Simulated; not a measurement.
```sh
dft run in.yaml --threads 2 --pin off --events-out ev --progress --plain --max-ram 4352MiB
```

```yaml
crystal:
  periodic: [false, false, false]
  atoms:
    - {symbol: F, position_ang: [-1.379852, 1.167677, -1.426783]}
    - {symbol: B, position_ang: [0.666256, -0.341307, 0.352506]}
    - {symbol: Si, position_ang: [-0.985379, -0.981650, 0.918423]}
    - {symbol: H, position_ang: [-0.750590, 0.720435, -0.897577]}
    - {symbol: H, position_ang: [1.690202, 0.100670, -0.047124]}
    - {symbol: H, position_ang: [0.751864, -1.218555, 1.307249]}
basis:
  gaussian: {orbitals: def2-TZVPP}
magnetization: {spin_polarized: true, initial_magnetization: 1}
hamiltonian: {xc: {name: wB97M-V}}
```

Describe the molecule in this file.

It has 6 atoms: 1 boron, 1 fluorine, 3 hydrogen and 1 silicon (BFH3Si). Judged by distances it falls into 2 fragments: HF, BH2Si. This geometry has Cs symmetry. It is an open-shell species. All atoms lie on one plane. Coordination: 1 B T-shaped.

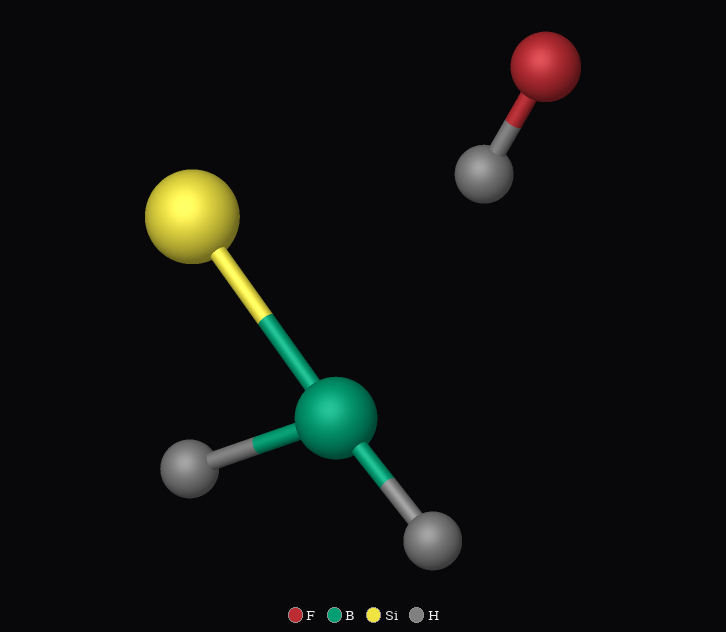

The wB97M-V/def2-TZVPP run behind this (6 atoms in its input) took 10 s (wall time) on 2 threads of Arm Neoverse V1. The host was shared, so the time is rough. The program was a development build.
